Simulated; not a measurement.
**CAM-B3LYP/cc-pVDZ run of CH5GaO2 (SMILES [CH3][Ga]([OH])[OH])**

Aim: the vertical singlet–triplet gap of CH5GaO2 at CAM-B3LYP/cc-pVDZ, from 2 runs. 

The results are computed with an electronic-structure code.

80 further runs of the same task are left out: 3 that didn't finish, 77 set aside as unsound or not needed. Runs told in other sessions of the task aren't counted.

### 1 The system as given

CH5GaO2: 9 atoms, total charge 0, spin state singlet. As SMILES, `[CH3][Ga]([OH])[OH]`. Geometry: relaxed at PBE0-D4/def2-TZVP. This is one conformer, not always the lowest.

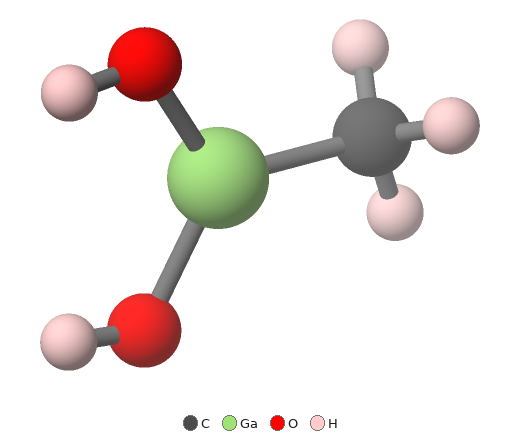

The structure, seen from a chosen angle (carbon dark grey, gallium green, oxygen red, hydrogen pink).

### 2 The energy at CAM-B3LYP/cc-pVDZ

The input, in.yaml:

```yaml
basis:
  gaussian: {orbitals: cc-pVDZ}
crystal:
  periodic: [false, false, false]
  atoms:
    - symbol: C
      position_ang: [0.139500, 0.740600, -1.385600]
    - symbol: Ga
      position_ang: [-0.022300, -0.180400, 0.314900]
    - symbol: O
      position_ang: [0.237900, -1.947500, 0.443200]
    - symbol: O
      position_ang: [-0.435700, 0.706800, 1.814800]
    - symbol: H
      position_ang: [0.259800, 0.024500, -2.197900]
    - symbol: H
      position_ang: [1.005300, 1.404900, -1.368100]
    - symbol: H
      position_ang: [-0.746600, 1.349900, -1.568800]
    - symbol: H
      position_ang: [0.141200, -2.314500, 1.323600]
    - symbol: H
      position_ang: [-0.490700, 0.169600, 2.607000]
total_charge: 0
hamiltonian: {xc: {name: CAM-B3LYP}}
accuracy: high
output: {orbitals: {seedname: orbitals}}
```

The run is started by

```console
$ dft run in.yaml --threads 1 --pin off --max-ram 3480MiB --events-out events.jsonl --progress --plain --runs-dir runs
```

Output:

```text
Warning: RAYON_NUM_THREADS=1 ignored (pool sized by the plan → 1); use --threads N
Functional definition: CAM-B3LYP
  name "CAM-B3LYP"
  parameter alpha = 0.19
  parameter beta = 0.46
  parameter omega = 0.33/bohr
  parameter ac = 0.81
  exchange = (1 - alpha - beta)*b88_x + beta*b88_x_sr(omega) + alpha*exact_x + beta*exact_x_lr(omega)
  correlation = (1 - ac)*vwn5_c + ac*lyp_c
2140 factors; integrals over basis functions are off by at most 4.7e-9 eV
427 factors; integrals over basis functions are off by at most 2.1e-9 eV
mean field evaluation 1: about -57582.2978 eV, gradient 7.4e1 eV
mean field evaluation 2: about -57575.7788 eV, gradient 9.7e1 eV
mean field evaluation 4: about -57592.6075 eV, gradient 2.3e0 eV
mean field evaluation 8: about -57592.7366 eV, gradient 1.1e-1 eV
mean field evaluation 16: about -57592.7366 eV, gradient 1.9e-5 eV
mean field -57592.73662811 eV, -2116.4940333240 hartree, gradient 1.6e-8 eV, S^2 0.000000; 0 other end points of the search recorded, 0 dependent functions left out
reference -57592.73664830 eV, -2116.4940340660 hartree; 29, 29 occupied and 65, 65 virtual orbitals, 2140 factors
Total energy: -57592.73664830 eV, -2116.4940340660 hartree
```

It took 12 s on 1 thread of Arm Neoverse V2, shared host; peak memory 0.4 GiB.

### 3 The triplet, same level

The input, in.yaml:

```yaml
crystal:
  periodic: [false, false, false]
  atoms:
    - {symbol: C, position_ang: [0.139500, 0.740600, -1.385600]}
    - {symbol: Ga, position_ang: [-0.022300, -0.180400, 0.314900]}
    - {symbol: O, position_ang: [0.237900, -1.947500, 0.443200]}
    - {symbol: O, position_ang: [-0.435700, 0.706800, 1.814800]}
    - {symbol: H, position_ang: [0.259800, 0.024500, -2.197900]}
    - {symbol: H, position_ang: [1.005300, 1.404900, -1.368100]}
    - {symbol: H, position_ang: [-0.746600, 1.349900, -1.568800]}
    - {symbol: H, position_ang: [0.141200, -2.314500, 1.323600]}
    - {symbol: H, position_ang: [-0.490700, 0.169600, 2.607000]}
basis:
  gaussian:
    orbitals: cc-pVDZ
magnetization:
  spin_polarized: true
  initial_magnetization: 2
hamiltonian:
  xc: {name: CAM-B3LYP}
accuracy: high
output: {orbitals: {seedname: orbitals}}
```

The run is started by

```console
$ dft run in.yaml --threads 1 --pin off --max-ram 3480MiB --events-out events.jsonl --progress --plain --runs-dir runs
```

Output:

```text
Warning: RAYON_NUM_THREADS=1 ignored (pool sized by the plan → 1); use --threads N
Functional definition: CAM-B3LYP
  name "CAM-B3LYP"
  parameter alpha = 0.19
  parameter beta = 0.46
  parameter omega = 0.33/bohr
  parameter ac = 0.81
  exchange = (1 - alpha - beta)*b88_x + beta*b88_x_sr(omega) + alpha*exact_x + beta*exact_x_lr(omega)
  correlation = (1 - ac)*vwn5_c + ac*lyp_c
2140 factors; integrals over basis functions are off by at most 4.7e-9 eV
427 factors; integrals over basis functions are off by at most 2.1e-9 eV
mean field evaluation 1: about -57575.8369 eV, gradient 5.1e1 eV
mean field evaluation 2: about -57555.9436 eV, gradient 8.6e1 eV
mean field evaluation 4: about -57585.3450 eV, gradient 2.9e0 eV
mean field evaluation 8: about -57585.5349 eV, gradient 2.8e-1 eV
mean field evaluation 16: about -57585.5374 eV, gradient 2.9e-2 eV
mean field evaluation 32: about -57586.1525 eV, gradient 1.2e-3 eV
mean field evaluation 64: about -57586.1342 eV, gradient 1.5e0 eV
mean field -57586.15246710 eV, -2116.2520698699 hartree, gradient 2.7e-8 eV, S^2 2.025820; 6 other end points of the search recorded, 0 dependent functions left out
reference -57586.15248773 eV, -2116.2520706279 hartree; 30, 28 occupied and 64, 66 virtual orbitals, 2140 factors
Total energy: -57586.15248773 eV, -2116.2520706279 hartree
```

It took 59 s on 1 thread of Arm Neoverse V2, shared host; peak memory 0.63 GiB.

### 4 What came out

Level: CAM-B3LYP/cc-pVDZ.

| quantity | value |
| --- | --- |
| singlet: total energy | -2116.49403 Eh |
| singlet: HOMO energy | -9.63 eV |
| singlet: LUMO energy | 1.09 eV |
| singlet: HOMO–LUMO gap | 10.72 eV |
| triplet: total energy | -2116.25207 Eh |
| triplet: HOMO energy (highest over α and β) | -3.32 eV |
| triplet: ⟨S²⟩ | 2.026 |
| vertical energy of the triplet above the singlet | 6.584 eV |

**Reading.** At this shape the triplet lies 6.58 eV (635 kJ/mol) above the singlet.
